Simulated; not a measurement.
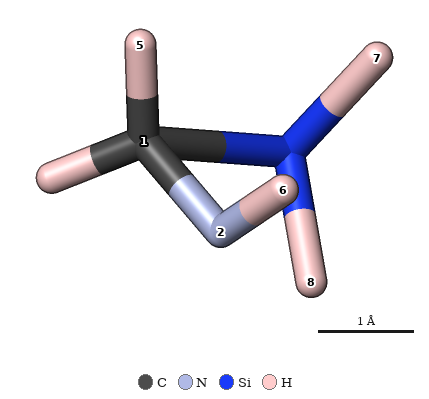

**Figure 1.** The structure as given in the input (stick view, seen at a tilt; atoms are numbered from 1 in the order of the input).

**Molecular dynamics, with input and output: CH5NSi (part 1 of 3)**

- system: CH5NSi
- method: RKS PBE-D4/def2-SVPD

It belongs to a series of runs on one base structure; here: dynamics from the highest image of the converged band. Figures and captions count atoms from 1; the log counts them from 0 in places.

The input
```yaml
crystal:
  periodic: [false, false, false]
  atoms:
    - { symbol: C, position_ang: [-0.611591, 0.2585, -0.599117] }
    - { symbol: "N", position_ang: [-0.513627, 0.304569, 0.803856] }
    - { symbol: Si, position_ang: [0.681116, -1.190932, -0.25068] }
    - { symbol: H, position_ang: [-1.599459, -0.040888, -0.985041] }
    - { symbol: H, position_ang: [-0.108004, 1.056623, -1.173487] }
    - { symbol: H, position_ang: [0.224893, 0.95376, 1.113167] }
    - { symbol: H, position_ang: [1.954189, -0.332985, -0.182234] }
    - { symbol: H, position_ang: [0.064682, -1.065847, 1.217637] }
basis:
  gaussian: { orbitals: def2-SVPD }
hamiltonian:
  xc: pbe
  dispersion: d4
md:
  timestep: 0.5
  n_steps: 200
  ensemble: nve
  temperature: 300.0
  initial_velocities: maxwell_boltzmann
  seed: 11362
```

Launch command:
```bash
dft run input.yaml --threads 2 --pin off --max-ram 3072MiB --backend cpu --events-out ev --progress --plain --runs-dir out
```

What the program printed
```
Engine: dft, x86_64-unknown-linux-gnu
Functional definition: PBE
  parameter kappa = 0.804
  parameter beta = 0.06672455060314922
  exchange = pbe_x(kappa = kappa, mu = beta*pi^2/3)
  correlation = pbe_c(beta = beta)
892 factors; their error is unknown
mean field evaluation 1: about -10460.2049 eV, gradient 6.7e1 eV
mean field evaluation 2: about -10345.0469 eV, gradient 1.8e2 eV
mean field evaluation 4: about -10468.5866 eV, gradient 3.6e1 eV
mean field evaluation 8: about -10471.9046 eV, gradient 2.1e-1 eV
mean field evaluation 16: about -10471.8641 eV, gradient 1.9e-3 eV
mean field -10471.86408368 eV, -384.8339069909 hartree, gradient 5.8e-6 eV, S^2 0.000000; 0 other end points of the search recorded, 0 dependent functions left out
the calculation of the forces begins
reference -10471.86412316 eV, -384.8339084418 hartree; 16, 16 occupied and 88, 88 virtual orbitals, 892 factors
md step     0: t =     0.00 fs  T =   300.0 K  F+E_penalty+E_count = -10471.99773802 eV  E_kin = 0.232668 eV  conserved = -10471.76507002 eV  (30 SCF iters)
these checks for a lower state are left out or cut short: starts, cluster_reference, orbital_swaps, neighbouring_geometries, increment
892 factors; their error is unknown
mean field -10471.86121817 eV, -384.8338016852 hartree, gradient 2.3e-5 eV, S^2 0.000000; 0 other end points of the search recorded, 0 dependent functions left out
the calculation of the forces begins
reference -10471.86125779 eV, -384.8338031411 hartree; 16, 16 occupied and 88, 88 virtual orbitals, 892 factors
md step     1: t =     0.50 fs  T =   296.1 K  F+E_penalty+E_count = -10471.99467720 eV  E_kin = 0.229650 eV  conserved = -10471.76502690 eV  (32 SCF iters)
[... from here on the SCF iterations and repeated set-up lines of each step are left out, up to the last step ...]
md step     2: t =     1.00 fs  T =   285.1 K  F+E_penalty+E_count = -10471.98601845 eV  E_kin = 0.221094 eV  conserved = -10471.76492426 eV  (32 SCF iters)
md step     3: t =     1.50 fs  T =   268.9 K  F+E_penalty+E_count = -10471.97335593 eV  E_kin = 0.208564 eV  conserved = -10471.76479225 eV  (31 SCF iters)
md step     4: t =     2.00 fs  T =   250.3 K  F+E_penalty+E_count = -10471.95875297 eV  E_kin = 0.194087 eV  conserved = -10471.76466621 eV  (32 SCF iters)
md step     5: t =     2.50 fs  T =   231.6 K  F+E_penalty+E_count = -10471.94418734 eV  E_kin = 0.179611 eV  conserved = -10471.76457625 eV  (32 SCF iters)
md step     6: t =     3.00 fs  T =   214.7 K  F+E_penalty+E_count = -10471.93107848 eV  E_kin = 0.166540 eV  conserved = -10471.76453840 eV  (32 SCF iters)
md step     7: t =     3.50 fs  T =   200.5 K  F+E_penalty+E_count = -10471.92002736 eV  E_kin = 0.155475 eV  conserved = -10471.76455265 eV  (32 SCF iters)
md step     8: t =     4.00 fs  T =   188.5 K  F+E_penalty+E_count = -10471.91081544 eV  E_kin = 0.146211 eV  conserved = -10471.76460458 eV  (32 SCF iters)
md step     9: t =     4.50 fs  T =   177.9 K  F+E_penalty+E_count = -10471.90263319 eV  E_kin = 0.137962 eV  conserved = -10471.76467075 eV  (31 SCF iters)
md step    10: t =     5.00 fs  T =   167.3 K  F+E_penalty+E_count = -10471.89445127 eV  E_kin = 0.129726 eV  conserved = -10471.76472545 eV  (32 SCF iters)
md step    11: t =     5.50 fs  T =   155.6 K  F+E_penalty+E_count = -10471.88542903 eV  E_kin = 0.120682 eV  conserved = -10471.76474672 eV  (32 SCF iters)
md step    12: t =     6.00 fs  T =   142.5 K  F+E_penalty+E_count = -10471.87526002 eV  E_kin = 0.110538 eV  conserved = -10471.76472198 eV  (32 SCF iters)
md step    13: t =     6.50 fs  T =   128.6 K  F+E_penalty+E_count = -10471.86436310 eV  E_kin = 0.099710 eV  conserved = -10471.76465288 eV  (32 SCF iters)
md step    14: t =     7.00 fs  T =   115.1 K  F+E_penalty+E_count = -10471.85384648 eV  E_kin = 0.089289 eV  conserved = -10471.76455723 eV  (32 SCF iters)
md step    15: t =     7.50 fs  T =   104.1 K  F+E_penalty+E_count = -10471.84522002 eV  E_kin = 0.080755 eV  conserved = -10471.76446538 eV  (32 SCF iters)
md step    16: t =     8.00 fs  T =    97.4 K  F+E_penalty+E_count = -10471.83991870 eV  E_kin = 0.075509 eV  conserved = -10471.76440955 eV  (32 SCF iters)
md step    17: t =     8.50 fs  T =    95.9 K  F+E_penalty+E_count = -10471.83880353 eV  E_kin = 0.074393 eV  conserved = -10471.76441049 eV  (32 SCF iters)
md step    18: t =     9.00 fs  T =    99.8 K  F+E_penalty+E_count = -10471.84185301 eV  E_kin = 0.077388 eV  conserved = -10471.76446524 eV  (31 SCF iters)
md step    19: t =     9.50 fs  T =   107.9 K  F+E_penalty+E_count = -10471.84821002 eV  E_kin = 0.083662 eV  conserved = -10471.76454784 eV  (32 SCF iters)
md step    20: t =    10.00 fs  T =   118.6 K  F+E_penalty+E_count = -10471.85658341 eV  E_kin = 0.091963 eV  conserved = -10471.76461996 eV  (32 SCF iters)
md step    21: t =    10.50 fs  T =   130.5 K  F+E_penalty+E_count = -10471.86583737 eV  E_kin = 0.101189 eV  conserved = -10471.76464799 eV  (32 SCF iters)
md step    22: t =    11.00 fs  T =   143.0 K  F+E_penalty+E_count = -10471.87551277 eV  E_kin = 0.110896 eV  conserved = -10471.76461631 eV  (32 SCF iters)
md step    23: t =    11.50 fs  T =   156.7 K  F+E_penalty+E_count = -10471.88607563 eV  E_kin = 0.121544 eV  conserved = -10471.76453116 eV  (31 SCF iters)
md step    24: t =    12.00 fs  T =   173.3 K  F+E_penalty+E_count = -10471.89883083 eV  E_kin = 0.134416 eV  conserved = -10471.76441453 eV  (31 SCF iters)
md step    25: t =    12.50 fs  T =   195.1 K  F+E_penalty+E_count = -10471.91558965 eV  E_kin = 0.151297 eV  conserved = -10471.76429280 eV  (31 SCF iters)
md step    26: t =    13.00 fs  T =   224.4 K  F+E_penalty+E_count = -10471.93825978 eV  E_kin = 0.174072 eV  conserved = -10471.76418821 eV  (31 SCF iters)
md step    27: t =    13.50 fs  T =   263.5 K  F+E_penalty+E_count = -10471.96850309 eV  E_kin = 0.204388 eV  conserved = -10471.76411479 eV  (31 SCF iters)
md step    28: t =    14.00 fs  T =   313.9 K  F+E_penalty+E_count = -10472.00752158 eV  E_kin = 0.243440 eV  conserved = -10471.76408116 eV  (31 SCF iters)
md step    29: t =    14.50 fs  T =   376.3 K  F+E_penalty+E_count = -10472.05593161 eV  E_kin = 0.291832 eV  conserved = -10471.76409961 eV  (31 SCF iters)
md step    30: t =    15.00 fs  T =   450.5 K  F+E_penalty+E_count = -10472.11360750 eV  E_kin = 0.349411 eV  conserved = -10471.76419639 eV  (31 SCF iters, 3 dispersion substeps)
md step    31: t =    15.50 fs  T =   535.0 K  F+E_penalty+E_count = -10472.17934420 eV  E_kin = 0.414921 eV  conserved = -10471.76442352 eV  (31 SCF iters, 3 dispersion substeps)
md step    32: t =    16.00 fs  T =   625.8 K  F+E_penalty+E_count = -10472.25018639 eV  E_kin = 0.485322 eV  conserved = -10471.76486482 eV  (31 SCF iters, 3 dispersion substeps)
md step    33: t =    16.50 fs  T =   715.3 K  F+E_penalty+E_count = -10472.32035957 eV  E_kin = 0.554739 eV  conserved = -10471.76562023 eV  (31 SCF iters, 3 dispersion substeps)
md step    34: t =    17.00 fs  T =   790.9 K  F+E_penalty+E_count = -10472.38008825 eV  E_kin = 0.613356 eV  conserved = -10471.76673189 eV  (31 SCF iters, 3 dispersion substeps)
md step    35: t =    17.50 fs  T =   834.9 K  F+E_penalty+E_count = -10472.41547376 eV  E_kin = 0.647477 eV  conserved = -10471.76799677 eV  (31 SCF iters, 3 dispersion substeps)
md step    36: t =    18.00 fs  T =   829.6 K  F+E_penalty+E_count = -10472.41212212 eV  E_kin = 0.643414 eV  conserved = -10471.76870821 eV  (31 SCF iters, 3 dispersion substeps)
md step    37: t =    18.50 fs  T =   771.0 K  F+E_penalty+E_count = -10472.36571379 eV  E_kin = 0.597987 eV  conserved = -10471.76772690 eV  (31 SCF iters, 3 dispersion substeps)
md step    38: t =    19.00 fs  T =   686.7 K  F+E_penalty+E_count = -10472.29720599 eV  E_kin = 0.532606 eV  conserved = -10471.76459975 eV  (29 SCF iters, 3 dispersion substeps)
md step    39: t =    19.50 fs  T =   637.9 K  F+E_penalty+E_count = -10472.25605040 eV  E_kin = 0.494763 eV  conserved = -10471.76128715 eV  (31 SCF iters, 3 dispersion substeps)
md step    40: t =    20.00 fs  T =   682.1 K  F+E_penalty+E_count = -10472.29023673 eV  E_kin = 0.529014 eV  conserved = -10471.76122317 eV  (30 SCF iters, 3 dispersion substeps)
md step    41: t =    20.50 fs  T =   818.6 K  F+E_penalty+E_count = -10472.39980698 eV  E_kin = 0.634875 eV  conserved = -10471.76493188 eV  (31 SCF iters, 3 dispersion substeps)
md step    42: t =    21.00 fs  T =   982.1 K  F+E_penalty+E_count = -10472.53080439 eV  E_kin = 0.761715 eV  conserved = -10471.76908987 eV  (31 SCF iters, 3 dispersion substeps)
md step    43: t =    21.50 fs  T =  1095.8 K  F+E_penalty+E_count = -10472.62069226 eV  E_kin = 0.849823 eV  conserved = -10471.77086877 eV  (31 SCF iters, 3 dispersion substeps)
md step    44: t =    22.00 fs  T =  1120.8 K  F+E_penalty+E_count = -10472.63944337 eV  E_kin = 0.869214 eV  conserved = -10471.77022890 eV  (31 SCF iters, 3 dispersion substeps)
md step    45: t =    22.50 fs  T =  1063.2 K  F+E_penalty+E_count = -10472.59300806 eV  E_kin = 0.824537 eV  conserved = -10471.76847067 eV  (31 SCF iters, 3 dispersion substeps)
md step    46: t =    23.00 fs  T =   953.1 K  F+E_penalty+E_count = -10472.50585386 eV  E_kin = 0.739212 eV  conserved = -10471.76664188 eV  (31 SCF iters, 3 dispersion substeps)
md step    47: t =    23.50 fs  T =   825.3 K  F+E_penalty+E_count = -10472.40521672 eV  E_kin = 0.640037 eV  conserved = -10471.76517997 eV  (31 SCF iters, 3 dispersion substeps)
md step    48: t =    24.00 fs  T =   708.7 K  F+E_penalty+E_count = -10472.31376638 eV  E_kin = 0.549628 eV  conserved = -10471.76413825 eV  (31 SCF iters, 3 dispersion substeps)
md step    49: t =    24.50 fs  T =   624.9 K  F+E_penalty+E_count = -10472.24810530 eV  E_kin = 0.484654 eV  conserved = -10471.76345102 eV  (31 SCF iters, 3 dispersion substeps)
md step    50: t =    25.00 fs  T =   588.3 K  F+E_penalty+E_count = -10472.21936584 eV  E_kin = 0.456297 eV  conserved = -10471.76306897 eV  (32 SCF iters, 3 dispersion substeps)
md step    51: t =    25.50 fs  T =   607.0 K  F+E_penalty+E_count = -10472.23375886 eV  E_kin = 0.470750 eV  conserved = -10471.76300837 eV  (32 SCF iters, 3 dispersion substeps)
md step    52: t =    26.00 fs  T =   681.9 K  F+E_penalty+E_count = -10472.29224909 eV  E_kin = 0.528893 eV  conserved = -10471.76335621 eV  (32 SCF iters, 3 dispersion substeps)
md step    53: t =    26.50 fs  T =   805.8 K  F+E_penalty+E_count = -10472.38923672 eV  E_kin = 0.624981 eV  conserved = -10471.76425604 eV  (32 SCF iters, 3 dispersion substeps)
md step    54: t =    27.00 fs  T =   960.2 K  F+E_penalty+E_count = -10472.51052521 eV  E_kin = 0.744669 eV  conserved = -10471.76585603 eV  (31 SCF iters, 3 dispersion substeps)
md step    55: t =    27.50 fs  T =  1113.2 K  F+E_penalty+E_count = -10472.63151430 eV  E_kin = 0.863364 eV  conserved = -10471.76815053 eV  (30 SCF iters, 3 dispersion substeps)
md step    56: t =    28.00 fs  T =  1221.8 K  F+E_penalty+E_count = -10472.71819403 eV  E_kin = 0.947581 eV  conserved = -10471.77061315 eV  (31 SCF iters, 3 dispersion substeps)
md step    57: t =    28.50 fs  T =  1243.7 K  F+E_penalty+E_count = -10472.73629308 eV  E_kin = 0.964556 eV  conserved = -10471.77173673 eV  (29 SCF iters, 3 dispersion substeps)
md step    58: t =    29.00 fs  T =  1166.5 K  F+E_penalty+E_count = -10472.67408198 eV  E_kin = 0.904677 eV  conserved = -10471.76940532 eV  (30 SCF iters, 3 dispersion substeps)
md step    59: t =    29.50 fs  T =  1040.4 K  F+E_penalty+E_count = -10472.57048976 eV  E_kin = 0.806872 eV  conserved = -10471.76361808 eV  (31 SCF iters, 3 dispersion substeps)
md step    60: t =    30.00 fs  T =   967.7 K  F+E_penalty+E_count = -10472.50976008 eV  E_kin = 0.750488 eV  conserved = -10471.75927189 eV  (30 SCF iters, 3 dispersion substeps)
md step    61: t =    30.50 fs  T =  1019.8 K  F+E_penalty+E_count = -10472.55233688 eV  E_kin = 0.790950 eV  conserved = -10471.76138667 eV  (30 SCF iters, 3 dispersion substeps)
md step    62: t =    31.00 fs  T =  1163.2 K  F+E_penalty+E_count = -10472.66954067 eV  E_kin = 0.902130 eV  conserved = -10471.76741070 eV  (30 SCF iters, 3 dispersion substeps)
md step    63: t =    31.50 fs  T =  1296.1 K  F+E_penalty+E_count = -10472.77656216 eV  E_kin = 1.005195 eV  conserved = -10471.77136667 eV  (31 SCF iters, 3 dispersion substeps)
md step    64: t =    32.00 fs  T =  1343.1 K  F+E_penalty+E_count = -10472.81318568 eV  E_kin = 1.041658 eV  conserved = -10471.77152811 eV  (31 SCF iters, 3 dispersion substeps)
md step    65: t =    32.50 fs  T =  1293.0 K  F+E_penalty+E_count = -10472.77245491 eV  E_kin = 1.002794 eV  conserved = -10471.76966066 eV  (31 SCF iters, 3 dispersion substeps)
md step    66: t =    33.00 fs  T =  1175.5 K  F+E_penalty+E_count = -10472.67922825 eV  E_kin = 0.911695 eV  conserved = -10471.76753350 eV  (30 SCF iters, 3 dispersion substeps)
md step    67: t =    33.50 fs  T =  1029.9 K  F+E_penalty+E_count = -10472.56462857 eV  E_kin = 0.798781 eV  conserved = -10471.76584776 eV  (31 SCF iters, 3 dispersion substeps)
md step    68: t =    34.00 fs  T =   889.5 K  F+E_penalty+E_count = -10472.45450570 eV  E_kin = 0.689849 eV  conserved = -10471.76465678 eV  (31 SCF iters, 3 dispersion substeps)
md step    69: t =    34.50 fs  T =   778.6 K  F+E_penalty+E_count = -10472.36767185 eV  E_kin = 0.603821 eV  conserved = -10471.76385057 eV  (31 SCF iters, 3 dispersion substeps)
md step    70: t =    35.00 fs  T =   713.9 K  F+E_penalty+E_count = -10472.31705879 eV  E_kin = 0.553698 eV  conserved = -10471.76336080 eV  (32 SCF iters, 3 dispersion substeps)
md step    71: t =    35.50 fs  T =   705.7 K  F+E_penalty+E_count = -10472.31053715 eV  E_kin = 0.547342 eV  conserved = -10471.76319540 eV  (32 SCF iters, 3 dispersion substeps)
md step    72: t =    36.00 fs  T =   757.2 K  F+E_penalty+E_count = -10472.35068031 eV  E_kin = 0.587251 eV  conserved = -10471.76342898 eV  (31 SCF iters, 3 dispersion substeps)
md step    73: t =    36.50 fs  T =   863.1 K  F+E_penalty+E_count = -10472.43357856 eV  E_kin = 0.669390 eV  conserved = -10471.76418833 eV  (30 SCF iters, 3 dispersion substeps)
md step    74: t =    37.00 fs  T =  1007.5 K  F+E_penalty+E_count = -10472.54697253 eV  E_kin = 0.781350 eV  conserved = -10471.76562275 eV  (30 SCF iters, 3 dispersion substeps)
md step    75: t =    37.50 fs  T =  1161.1 K  F+E_penalty+E_count = -10472.66827769 eV  E_kin = 0.900469 eV  conserved = -10471.76780907 eV  (31 SCF iters, 3 dispersion substeps)
md step    76: t =    38.00 fs  T =  1281.2 K  F+E_penalty+E_count = -10472.76412525 eV  E_kin = 0.993628 eV  conserved = -10471.77049749 eV  (29 SCF iters, 3 dispersion substeps)
md step    77: t =    38.50 fs  T =  1318.6 K  F+E_penalty+E_count = -10472.79530579 eV  E_kin = 1.022630 eV  conserved = -10471.77267585 eV  (30 SCF iters, 3 dispersion substeps)
md step    78: t =    39.00 fs  T =  1238.7 K  F+E_penalty+E_count = -10472.73304548 eV  E_kin = 0.960656 eV  conserved = -10471.77238912 eV  (30 SCF iters, 3 dispersion substeps)
md step    79: t =    39.50 fs  T =  1056.1 K  F+E_penalty+E_count = -10472.58720405 eV  E_kin = 0.819075 eV  conserved = -10471.76812858 eV  (30 SCF iters, 3 dispersion substeps)
md step    80: t =    40.00 fs  T =   853.6 K  F+E_penalty+E_count = -10472.42409074 eV  E_kin = 0.662022 eV  conserved = -10471.76206882 eV  (30 SCF iters, 3 dispersion substeps)
md step    81: t =    40.50 fs  T =   737.4 K  F+E_penalty+E_count = -10472.33174871 eV  E_kin = 0.571872 eV  conserved = -10471.75987706 eV  (30 SCF iters, 3 dispersion substeps)
md step    82: t =    41.00 fs  T =   746.2 K  F+E_penalty+E_count = -10472.34217893 eV  E_kin = 0.578713 eV  conserved = -10471.76346570 eV  (31 SCF iters, 3 dispersion substeps)
md step    83: t =    41.50 fs  T =   821.1 K  F+E_penalty+E_count = -10472.40510484 eV  E_kin = 0.636787 eV  conserved = -10471.76831738 eV  (30 SCF iters, 3 dispersion substeps)
md step    84: t =    42.00 fs  T =   872.8 K  F+E_penalty+E_count = -10472.44734839 eV  E_kin = 0.676932 eV  conserved = -10471.77041635 eV  (30 SCF iters, 3 dispersion substeps)
md step    85: t =    42.50 fs  T =   853.0 K  F+E_penalty+E_count = -10472.43134669 eV  E_kin = 0.661565 eV  conserved = -10471.76978217 eV  (31 SCF iters, 3 dispersion substeps)
md step    86: t =    43.00 fs  T =   763.6 K  F+E_penalty+E_count = -10472.36026937 eV  E_kin = 0.592246 eV  conserved = -10471.76802296 eV  (30 SCF iters, 3 dispersion substeps)
md step    87: t =    43.50 fs  T =   632.7 K  F+E_penalty+E_count = -10472.25694142 eV  E_kin = 0.490703 eV  conserved = -10471.76623883 eV  (31 SCF iters, 3 dispersion substeps)
md step    88: t =    44.00 fs  T =   492.9 K  F+E_penalty+E_count = -10472.14704859 eV  E_kin = 0.382237 eV  conserved = -10471.76481136 eV  (31 SCF iters, 3 dispersion substeps)
md step    89: t =    44.50 fs  T =   372.0 K  F+E_penalty+E_count = -10472.05225902 eV  E_kin = 0.288479 eV  conserved = -10471.76377980 eV  (31 SCF iters, 3 dispersion substeps)
md step    90: t =    45.00 fs  T =   291.0 K  F+E_penalty+E_count = -10471.98875679 eV  E_kin = 0.225652 eV  conserved = -10471.76310504 eV  (30 SCF iters, 3 dispersion substeps)
```

The PBE-D4/def2-SVPD dynamics run behind this (8 atoms in its input) took 6.5 min of wall time on 2 threads of Intel Xeon Platinum 8259CL (Skylake/Cascade Lake), with a peak memory of 0.21 GiB. The host was shared, so the time is rough. The program was a development build.
